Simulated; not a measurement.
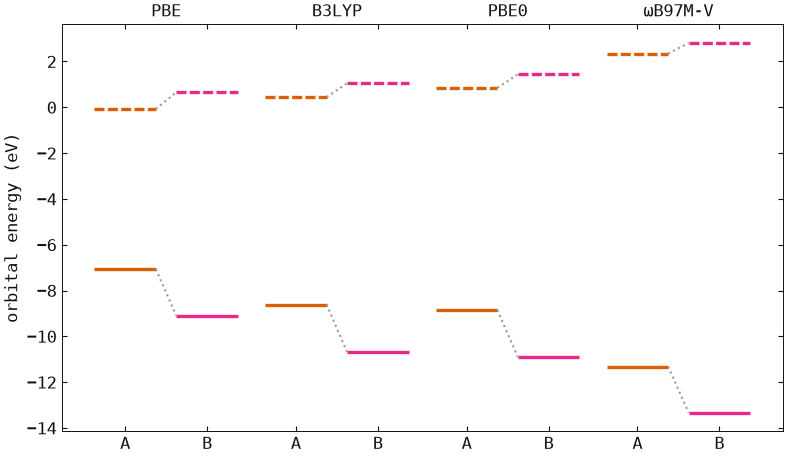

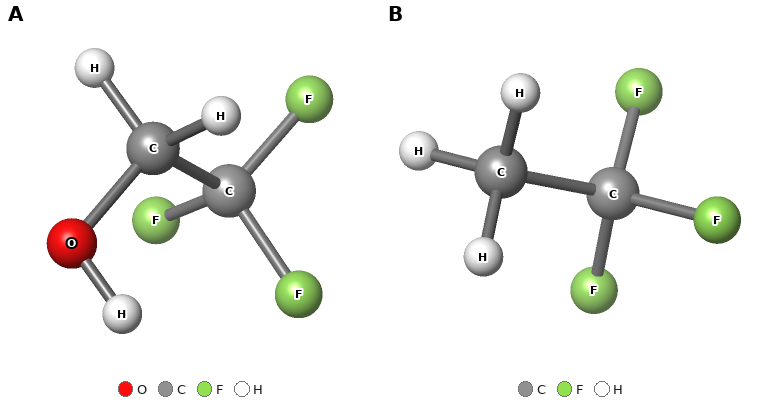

One change: A, C₂H₃F₃O (SMILES OCC(F)(F)F), becomes B, C₂H₃F₃ (SMILES CC(F)(F)F). OH on C is replaced by H. HOMO (solid) and LUMO (dashed) computed in def2-TZVPP at PBE0-D4/def2-TZVP geometries, both minima by their frequencies, gas phase. Empty levels above zero depend strongly on the basis.

Q: What does the change do to HOMO and LUMO?

A: PBE: the HOMO falls by 2.03 eV, the LUMO rises by 0.73 eV, and the separation goes from 7.00 to 9.75 eV. B3LYP: the HOMO falls by 2.08 eV, the LUMO rises by 0.60 eV, and the separation goes from 9.06 to 11.73 eV. PBE0: the HOMO falls by 2.07 eV, the LUMO rises by 0.59 eV, and the separation goes from 9.70 to 12.35 eV. ωB97M-V: the HOMO falls by 2.02 eV, the LUMO rises by 0.47 eV, and the separation goes from 13.66 to 16.15 eV.

Q: Do the functionals agree on the effect?

A: They agree on the direction for both levels; the HOMO shift lies between −2.08 and −2.02 eV and the LUMO shift between 0.47 and 0.73 eV, while the separations themselves differ by up to 6.7 eV between functionals.
